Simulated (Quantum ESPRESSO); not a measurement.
# Strain and the band edges of KScSe2 (invented, CuAu-ordered zincblende type)

What does a small strain do to the gap and valleys of KScSe2 (invented, CuAu-ordered zincblende type)? The cell was relaxed beforehand at this level; its volume lies 19.0 % under that of the starting entry.

Program: Quantum ESPRESSO 7.5. Level of theory: DFT PBE, scalar-relativistic, plane waves, SG15 norm-conserving pseudopotentials. Results are calculated unless marked as measured.

## Step 1: Starting point

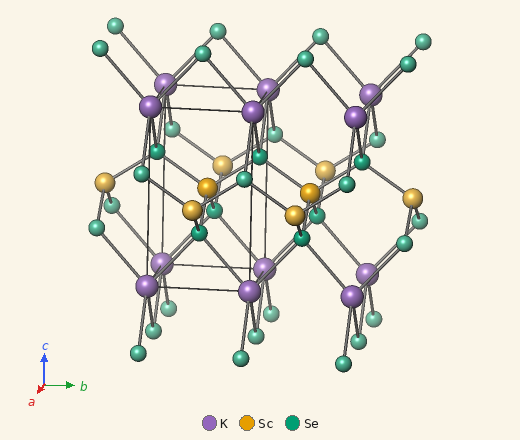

The starting structure, seen slightly off an axis (potassium purple, scandium orange, selenium teal). 1×2×1 cells are drawn. Some periodic images of atoms are drawn too.

## Step 2: Ground state

The self-consistent density of the unstrained cell, on which its band runs build.

The input, scf.in:

```
&control
   calculation = 'scf'
   prefix = 'x'
   outdir = './tmp'
   pseudo_dir = './pseudo'
   tprnfor = .true.
   tstress = .true.
/
&system
   ibrav = 0
   nat = 4
   ntyp = 3
   ecutwfc = 60.0
   occupations = 'fixed'
   nbnd = 18
/
&electrons
   conv_thr = 1.0d-12
   mixing_beta = 0.7
   electron_maxstep = 100
/
ATOMIC_SPECIES
 K      39.0983  K.upf
 Sc     44.9559  Sc.upf
 Se     78.9710  Se.upf
CELL_PARAMETERS angstrom
     4.312750582    0.000000000    0.000000000
     0.000000000    4.312750582    0.000000000
     0.000000000    0.000000000    7.646644266
ATOMIC_POSITIONS crystal
 K      0.000000000   0.000000000   0.000000000
 Sc     0.500000000   0.500000000   0.500000000
 Se     0.000000000   0.500000000   0.311434223
 Se     0.500000000   0.000000000   0.688565777
K_POINTS automatic
 6 6 4 0 0 0
```

The run is started by

```sh
$ OMP_NUM_THREADS=1 mpirun -n 4 pw.x -nk 4 -in scf.in > scf.out
```

The program printed:

```text
Program PWSCF v.7.5

     This program is part of the open-source Quantum ESPRESSO suite
     for quantum simulation of materials; please cite
         "P. Giannozzi et al., J. Phys.:Condens. Matter 21 395502 (2009);
         "P. Giannozzi et al., J. Phys.:Condens. Matter 29 465901 (2017);
         "P. Giannozzi et al., J. Chem. Phys. 152 154105 (2020);
     in publications or presentations arising from this work. More details at

     Message from routine setup:
[...]
SCF correction compared to forces is large: reduce conv_thr to get better values

     Computing stress (Cartesian axis) and pressure

          total   stress  (Ry/bohr**3)                   (kbar)     P=        0.01
   0.00000006  -0.00000000   0.00000000            0.01       -0.00        0.00
  -0.00000000   0.00000006   0.00000000           -0.00        0.01        0.00
   0.00000000   0.00000000   0.00000012            0.00        0.00        0.02

     Writing all to output data dir ./tmp/x.save/ :
     XML data file, charge density, pseudopotentials, collected wavefunctions

   JOB DONE.
[key lines of the parts left out:]
!    total energy              =    -186.94459782 Ry
convergence has been achieved in  14 iterations
```

It took 31 s on 4 MPI ranks of Arm Neoverse V2, shared host; peak memory 0.12 GiB.

This step gave:

```
free energy                  : -2543.5108 eV
energy per atom              : -635.8777 eV
volume per atom              : 35.56 Å³
pressure                     : 0.001333 GPa
gap on the ground-state mesh : 2.277 eV
```

At this level the gap is 2.28 eV on the k-mesh of the self-consistent run, which can miss the band edges.

## Step 3: Effective masses

Central differences along 13 directions give the curvature at each extremum. Two step lengths are used, which the caption names.

The input, bands.in:

```
&control
  verbosity = 'high'
   calculation = 'bands'
   prefix = 'x'
   outdir = './tmp'
   pseudo_dir = './pseudo'
/
&system
  nbnd = 26
   ibrav = 0
   nat = 4
   ntyp = 3
   ecutwfc = 60.0
   occupations = 'fixed'
/
&electrons
  diago_full_acc = .true.
  diago_thr_init = 1.0d-9
   conv_thr = 1.0d-12
   mixing_beta = 0.7
   electron_maxstep = 100
/
ATOMIC_SPECIES
 K      39.0983  K.upf
 Sc     44.9559  Sc.upf
 Se     78.9710  Se.upf
CELL_PARAMETERS angstrom
     4.312750582    0.000000000    0.000000000
     0.000000000    4.312750582    0.000000000
     0.000000000    0.000000000    7.646644266
ATOMIC_POSITIONS crystal
 K      0.000000000   0.000000000   0.000000000
 Sc     0.500000000   0.500000000   0.500000000
 Se     0.000000000   0.500000000   0.311434223
 Se     0.500000000   0.000000000   0.688565777
K_POINTS crystal
 212
  -0.500000000 -0.500000000 -0.500000000 1
  -0.472544177 -0.500000000 -0.500000000 1
  -0.500000000 -0.472544177 -0.500000000 1
  -0.500000000 -0.500000000 -0.451319951 1
  -0.480585801 -0.480585801 -0.500000000 1
  -0.480585801 -0.519414199 -0.500000000 1
  -0.480585801 -0.500000000 -0.465578007 1
  -0.480585801 -0.500000000 -0.534421993 1
      [... 204 more points cut here ...]
```

The run is started by

```sh
$ OMP_NUM_THREADS=1 mpirun -n 4 pw.x -nk 4 -in bands.in > bands.out
```

The program printed:

```text
[banner, memory and clock lines left out]
Program PWSCF v.7.5

     Atomic positions and unit cell read from directory:
     ./tmp/x.save/

     Message from routine setup:
     using ibrav=0 with symmetry is DISCOURAGED, use correct ibrav instead

     G-vector sticks info

     bravais-lattice index     =            0
     lattice parameter (alat)  =       8.1499  a.u.
     unit-cell volume          =     959.7899 (a.u.)^3
     number of atoms/cell      =            4
     number of atomic types    =            3
     number of electrons       =        32.00
[...]
k =-0.4725-0.5000-0.2820 (  7576 PWs)   bands (ev):

[...]
10.3689  10.4123

          k =-0.5000-0.4725-0.2820 (  7576 PWs)   bands (ev):

[...]
10.3689  10.4123

          k =-0.5000-0.5000-0.2545 (  7588 PWs)   bands (ev):

[...]
10.4224  10.4224

     [... levels at further points cut ...]
          k =-0.4683-0.5317-0.0317 (  7527 PWs)   bands (ev):

[...]
-7.9899  -7.9852   0.4103   0.9784   1.3245   1.9692   1.9764   2.4689
     4.9888   5.0010   5.6218   5.9563   6.1512   7.6128   8.3448   8.3512
    10.6347  10.9447

     XML data file, pseudopotentials, collected wavefunctions
```

Run time: 3 min. Hardware: 4 MPI ranks; peak memory 0.08 GiB.

Numbers from this step:

- gap: 2.277 eV
- least direct gap at the extrema: 2.509 eV

Principal masses from central differences at 0.008 and 0.03 1/Å; none where several bands meet, where no mass tensor could be fitted or where the gap at the point is too small for a parabola; 0.04 and 0.08 1/Å away from Γ, extrapolated to zero step, since the plane-wave count jumps with k. Band extrema:

```csv
band,point,k1,k2,k3,valleys in the zone,degeneracy,E - E_VBM (eV),direct gap there (eV),m1 (m_e),m2 (m_e),m3 (m_e),DOS mass of one valley (m_e),conductivity mass (m_e),non-parabolicity (1/eV)
conduction,A,-0.5,-0.5,-0.5,1,2,2.277,2.792,-,-,-,-,-,-
conduction,Z,0,0,-0.5,1,1,2.62,2.634,3.1,3.1,4.85,3.6,3.52,-
valence,Γ,0,0,0,1,2,0,2.708,-,-,-,-,-,-
valence,M,-0.5,-0.5,0,1,1,-0.23,2.509,0.972,24.7,24.7,8.4,2.7,-
```

The refined gap is 2.277 eV, within a few meV of the value on the ground-state mesh.

## Step 4: Ground state of the strained cell: uniform, +1 %

Uniform scaling of the cell gives the volume potentials and the stiffness against it.

The cell differs from the one that the last finished run ended in (a 4.313 → 4.356 Å, b 4.313 → 4.356 Å, c 7.647 → 7.723 Å).

The input, relax.in:

```
&control
   calculation = 'relax'
   prefix = 'x'
   outdir = './tmp'
   pseudo_dir = './pseudo'
   tprnfor = .true.
   tstress = .true.
   forc_conv_thr = 1.5d-04
   etot_conv_thr = 1.0d-06
   nstep = 40
/
&system
   ibrav = 0
   nat = 4
   ntyp = 3
   ecutwfc = 60.0
   occupations = 'fixed'
   nbnd = 18
/
&electrons
   conv_thr = 1.0d-10
   mixing_beta = 0.7
   electron_maxstep = 100
/
&ions
/
ATOMIC_SPECIES
 K      39.0983  K.upf
 Sc     44.9559  Sc.upf
 Se     78.9710  Se.upf
CELL_PARAMETERS angstrom
     4.355878088    0.000000000    0.000000000
     0.000000000    4.355878088    0.000000000
     0.000000000    0.000000000    7.723110709
ATOMIC_POSITIONS crystal
 K      0.000000000   0.000000000   0.000000000
 Sc     0.500000000   0.500000000   0.500000000
 Se     0.000000000   0.500000000   0.311434223
 Se     0.500000000   0.000000000   0.688565777
K_POINTS automatic
 4 4 4 0 0 0
```

The run is started by

```sh
$ OMP_NUM_THREADS=1 mpirun -n 4 pw.x -nk 4 -in relax.in > relax.out
```

The program printed:

```text
[banner, memory and clock lines left out]
Program PWSCF v.7.5

     Message from routine setup:
     using ibrav=0 with symmetry is DISCOURAGED, use correct ibrav instead

     G-vector sticks info

     bravais-lattice index     =            0
     lattice parameter (alat)  =       8.2314  a.u.
     unit-cell volume          =     988.8725 (a.u.)^3
     number of atoms/cell      =            4
     number of atomic types    =            3
     number of electrons       =        32.00
[...]
bfgs converged in   7 scf cycles and   6 bfgs steps
     (criteria: energy <  1.0E-06 Ry, force <  1.5E-04 Ry/Bohr)

     End of BFGS Geometry Optimization

     Final energy             =    -186.9437074135 Ry

     File ./tmp/x.bfgs deleted, as requested
Begin final coordinates

ATOMIC_POSITIONS (crystal)
[...]
Se               0.0000000000        0.5000000000        0.3141005064
Se               0.5000000000        0.0000000000        0.6858994936
End final coordinates

     XML data file, charge density, pseudopotentials, collected wavefunctions
[key lines of the parts left out:]
!    total energy              =    -186.94370741 Ry
convergence has been achieved in   3 iterations
```

It took 74 s on 4 MPI ranks; peak memory 0.14 GiB; 4.9 min of CPU time.

Relaxation path:

```csv
step,energy less that of the first step (eV),largest force (eV/Å)
1,0.0000,0.1324
2,-0.0007,0.1149
3,-0.0013,0.0956
4,-0.0020,0.0667
5,-0.0026,0.0233
6,-0.0027,0.0000
7,-0.0027,0.0000
```

The atoms that moved most (Å):

```csv
atom,dx,dy,dz,length
Se3,0.000,0.000,0.021,0.021
Se4,0.000,0.000,-0.021,0.021
```

Final coordinates:

```xyz
4
Lattice="4.3559 0.0000 0.0000 0.0000 4.3559 0.0000 0.0000 0.0000 7.7231" Properties=species:S:1:pos:R:3 pbc="T T T"
K     0.0000    0.0000    0.0000
Sc    2.1779    2.1779    3.8616
Se    0.0000    2.1779    2.4258
Se    2.1779    0.0000    5.2973
```

A gap read on the k-mesh alone can miss the band edges.

## Step 5: Strained cell: uniform, +1 %

The levels at the band extrema in this cell.

The input, bands.in:

```
&control
  verbosity = 'high'
   calculation = 'bands'
   prefix = 'x'
   outdir = './tmp'
   pseudo_dir = './pseudo'
/
&system
  nbnd = 24
   ibrav = 0
   nat = 4
   ntyp = 3
   ecutwfc = 60.0
   occupations = 'fixed'
/
&electrons
  diago_full_acc = .true.
  diago_thr_init = 1.0d-9
   conv_thr = 1.0d-10
   mixing_beta = 0.7
   electron_maxstep = 100
/
ATOMIC_SPECIES
 K      39.0983  K.upf
 Sc     44.9559  Sc.upf
 Se     78.9710  Se.upf
CELL_PARAMETERS angstrom
     4.355878088    0.000000000    0.000000000
     0.000000000    4.355878088    0.000000000
     0.000000000    0.000000000    7.723110709
ATOMIC_POSITIONS crystal
 K      0.000000000   0.000000000   0.000000000
 Sc     0.500000000   0.500000000   0.500000000
 Se     0.000000000   0.500000000   0.314100506
 Se     0.500000000   0.000000000   0.685899494
K_POINTS crystal
 3
   0.500000000  0.500000000  0.500000000 1
   0.000000000  0.000000000  0.500000000 1
   0.000000000  0.000000000  0.000000000 1
```

The run is started by

```sh
$ OMP_NUM_THREADS=1 mpirun -n 4 pw.x -nk 4 -in bands.in > bands.out
```

The program printed:

```text
[banner, memory and clock lines left out]
Program PWSCF v.7.5

     Atomic positions and unit cell read from directory:
     ./tmp/x.save/

     Message from routine setup:
     using ibrav=0 with symmetry is DISCOURAGED, use correct ibrav instead

     Message from routine divide_et_impera:
     suboptimal parallelization: some nodes have no k-points

     G-vector sticks info

     bravais-lattice index     =            0
     lattice parameter (alat)  =       8.2314  a.u.
     unit-cell volume          =     988.8725 (a.u.)^3
     number of atoms/cell      =            4
[...]
k = 0.5000 0.5000 0.2820 (  7800 PWs)   bands (ev):

   -46.5296 -26.9570 -25.1888 -25.0980 -25.0980 -10.5738 -10.5738 -10.3860
    -8.1745  -8.1745   0.2904   0.9678   1.0527   1.8048   1.8048   2.0444
     4.7733   4.7733   5.3589   5.4927   6.1072   8.0163   8.2136   8.2136

          k = 0.0000 0.0000 0.2820 (  7788 PWs)   bands (ev):

[...]
k = 0.0000 0.0000 0.0000 (  7743 PWs)   bands (ev):

[...]
-8.6276  -8.1832   0.5396   1.2594   1.2594   1.3607   2.5103   2.5103
     5.1578   5.2837   5.3501   6.0170   6.9329   6.9329   7.7376   8.2049

     XML data file, pseudopotentials, collected wavefunctions
```

Elapsed: 4.1 s, on 4 MPI ranks; peak memory 0.14 GiB.

From the highest filled level of the list; bands 1 to 16 are filled. Levels at the listed points:

```csv
k1,k2,k3,band 14 (eV),band 15 (eV),band 16 (eV),band 17 (eV),band 18 (eV),band 19 (eV)
0.5,0.5,0.5,-0.7055,-0.7055,-0.4659,2.263,2.263,2.849
0,0,0.5,-1.248,-0.0113,-0.0113,2.588,2.841,3.087
0,0,0,-1.15,0,0,2.647,2.773,2.84
```

## Step 6: Ground state of the strained cell: uniform, -1 %

The opposite sign, so that central differences cancel the even orders.

The cell differs from the one that the last finished run ended in (a 4.356 → 4.270 Å, b 4.356 → 4.270 Å, c 7.723 → 7.570 Å).

Edit relax.in of step 4 so:

```diff
@@ -31,5 +31,5 @@
 CELL_PARAMETERS angstrom
-     4.355878088    0.000000000    0.000000000
-     0.000000000    4.355878088    0.000000000
-     0.000000000    0.000000000    7.723110709
+     4.269623076    0.000000000    0.000000000
+     0.000000000    4.269623076    0.000000000
+     0.000000000    0.000000000    7.570177823
 ATOMIC_POSITIONS crystal
```

The run is started by

```sh
$ OMP_NUM_THREADS=1 mpirun -n 4 pw.x -nk 4 -in relax.in > relax.out
```

The program printed:

```text
[banner, memory and clock lines left out]
Program PWSCF v.7.5

     Message from routine setup:
     using ibrav=0 with symmetry is DISCOURAGED, use correct ibrav instead

     G-vector sticks info

     bravais-lattice index     =            0
     lattice parameter (alat)  =       8.0684  a.u.
     unit-cell volume          =     931.2832 (a.u.)^3
     number of atoms/cell      =            4
     number of atomic types    =            3
     number of electrons       =        32.00
[...]
bfgs converged in   6 scf cycles and   5 bfgs steps
     (criteria: energy <  1.0E-06 Ry, force <  1.5E-04 Ry/Bohr)

     End of BFGS Geometry Optimization

     Final energy             =    -186.9436296079 Ry

     File ./tmp/x.bfgs deleted, as requested
Begin final coordinates

ATOMIC_POSITIONS (crystal)
[...]
Se               0.0000000000        0.5000000000        0.3088047067
Se               0.5000000000        0.0000000000        0.6911952933
End final coordinates

     XML data file, charge density, pseudopotentials, collected wavefunctions
[key lines of the parts left out:]
!    total energy              =    -186.94362961 Ry
convergence has been achieved in   6 iterations
```

The job ended after 56 s (4 MPI ranks; peak memory 0.14 GiB; 3.7 min of CPU time).

Step by step:

```csv
step,energy less that of the first step (eV),largest force (eV/Å)
1,0.0000,0.1465
2,-0.0008,0.1243
3,-0.0016,0.0999
4,-0.0024,0.0633
5,-0.0029,0.0083
6,-0.0029,0.0000
```

The atoms that moved most (Å):

```csv
atom,dx,dy,dz,length
Se4,0.000,0.000,0.020,0.020
Se3,0.000,0.000,-0.020,0.020
```

The relaxed structure:

```
K Sc Se
1.0
     4.26962    0.00000    0.00000
     0.00000    4.26962    0.00000
     0.00000    0.00000    7.57018
K Sc Se
1 1 2
Direct
  0.00000 0.00000 0.00000
  0.50000 0.50000 0.50000
  0.00000 0.50000 0.30880
  0.50000 0.00000 0.69120
```

The relaxation ends 0.7 meV an atom lower, with a largest force of 1.0e-5 eV/Å.

## Step 7: Strained cell: uniform, -1 %

Edit bands.in of step 5 so:

```diff
@@ -27,5 +27,5 @@
 CELL_PARAMETERS angstrom
-     4.355878088    0.000000000    0.000000000
-     0.000000000    4.355878088    0.000000000
-     0.000000000    0.000000000    7.723110709
+     4.269623076    0.000000000    0.000000000
+     0.000000000    4.269623076    0.000000000
+     0.000000000    0.000000000    7.570177823
 ATOMIC_POSITIONS crystal
@@ -33,4 +33,4 @@
  Sc     0.500000000   0.500000000   0.500000000
- Se     0.000000000   0.500000000   0.314100506
- Se     0.500000000   0.000000000   0.685899494
+ Se     0.000000000   0.500000000   0.308804707
+ Se     0.500000000   0.000000000   0.691195293
 K_POINTS crystal
```

The run is started by

```sh
$ OMP_NUM_THREADS=1 mpirun -n 4 pw.x -nk 4 -in bands.in > bands.out
```

The program printed:

```text
[banner, memory and clock lines left out]
Program PWSCF v.7.5

     Atomic positions and unit cell read from directory:
     ./tmp/x.save/

     Message from routine setup:
     using ibrav=0 with symmetry is DISCOURAGED, use correct ibrav instead

     Message from routine divide_et_impera:
     suboptimal parallelization: some nodes have no k-points

     G-vector sticks info

     bravais-lattice index     =            0
     lattice parameter (alat)  =       8.0684  a.u.
     unit-cell volume          =     931.2832 (a.u.)^3
     number of atoms/cell      =            4
[...]
k = 0.5000 0.5000 0.2820 (  7296 PWs)   bands (ev):

   -45.9827 -26.3519 -24.6479 -24.5744 -24.5744 -10.0113 -10.0113  -9.8079
    -7.7818  -7.7818   0.6625   1.2872   1.4194   2.1835   2.1835   2.3508
     5.2064   5.2064   5.9303   5.9833   6.6116   8.5705   8.7615   8.7615

          k = 0.0000 0.0000 0.2820 (  7252 PWs)   bands (ev):

[...]
k = 0.0000 0.0000 0.0000 (  7299 PWs)   bands (ev):

[...]
-8.3032  -7.7763   0.8337   1.6673   1.6673   1.7297   2.9175   2.9175
     5.6746   5.8120   5.8648   6.3657   7.4964   7.4964   8.3764   8.6924

     XML data file, pseudopotentials, collected wavefunctions
```

Run time: 3.3 s. Hardware: 4 MPI ranks; peak memory 0.14 GiB; 13 s of CPU time.

From the highest filled level of the list; bands 1 to 16 are filled. Levels at the listed points:

```csv
k1,k2,k3,band 14 (eV),band 15 (eV),band 16 (eV),band 17 (eV),band 18 (eV),band 19 (eV)
0.5,0.5,0.5,-0.734,-0.734,-0.5667,2.289,2.289,3.013
0,0,0.5,-1.244,-0.0177,-0.0177,2.649,2.948,3.161
0,0,0,-1.188,0,0,2.757,2.894,2.947
```

## Step 8: Ground state of the strained cell: along x, +1 %

A stretch along x gives the potentials and stresses for that axis.

The cell differs from the one that the last finished run ended in (a 4.270 → 4.356 Å, b 4.270 → 4.313 Å, c 7.570 → 7.647 Å).

Edit relax.in of step 6 so:

```diff
@@ -31,5 +31,5 @@
 CELL_PARAMETERS angstrom
-     4.269623076    0.000000000    0.000000000
-     0.000000000    4.269623076    0.000000000
-     0.000000000    0.000000000    7.570177823
+     4.355878088    0.000000000    0.000000000
+     0.000000000    4.312750582    0.000000000
+     0.000000000    0.000000000    7.646644266
 ATOMIC_POSITIONS crystal
```

The run is started by

```sh
$ OMP_NUM_THREADS=1 mpirun -n 4 pw.x -nk 4 -in relax.in > relax.out
```

The program printed:

```text
[banner, memory and clock lines left out]
Program PWSCF v.7.5

     Message from routine setup:
     using ibrav=0 with symmetry is DISCOURAGED, use correct ibrav instead

     G-vector sticks info

     bravais-lattice index     =            0
     lattice parameter (alat)  =       8.2314  a.u.
     unit-cell volume          =     969.3878 (a.u.)^3
     number of atoms/cell      =            4
     number of atomic types    =            3
     number of electrons       =        32.00
[...]
bfgs converged in   8 scf cycles and   7 bfgs steps
     (criteria: energy <  1.0E-06 Ry, force <  1.5E-04 Ry/Bohr)

     End of BFGS Geometry Optimization

     Final energy             =    -186.9443098280 Ry

     File ./tmp/x.bfgs deleted, as requested
Begin final coordinates

ATOMIC_POSITIONS (crystal)
[...]
Se               0.0000000000        0.5000000000        0.3131517383
Se               0.5000000000        0.0000000000        0.6882235637
End final coordinates

     XML data file, charge density, pseudopotentials, collected wavefunctions
[key lines of the parts left out:]
!    total energy              =    -186.94430983 Ry
convergence has been achieved in   9 iterations
```

It took 2.4 min on 4 MPI ranks; peak memory 0.14 GiB; 9.5 min of CPU time.

Relaxation path:

```csv
step,energy less that of the first step (eV),largest force (eV/Å)
1,0.0000,0.1104
2,-0.0004,0.0873
3,-0.0008,0.0629
4,-0.0010,0.0280
5,-0.0010,0.0171
6,-0.0011,0.0178
7,-0.0011,0.0116
8,-0.0011,0.0038
```

The atoms that moved most (Å):

```csv
atom,dx,dy,dz,length
Se3,0.000,0.000,0.013,0.013
Sc2,0.000,0.000,-0.007,0.007
```

The relaxation ends 0.3 meV an atom lower, with a largest force of 0.0038 eV/Å.

(Continued in part 2 of 2.)

[Launcher and loader lines and one remark on files are left out of these logs.]

[Logs are printed without paths, hosts, clocks, repeated set-up lines and the standing remarks that a program may print on its own settings, such as how far it seeks lower states.]

[Hosts, paths, dates, database ids (printed as entryN), source tags and the programs' standing remarks are cut or masked in the printed files.]
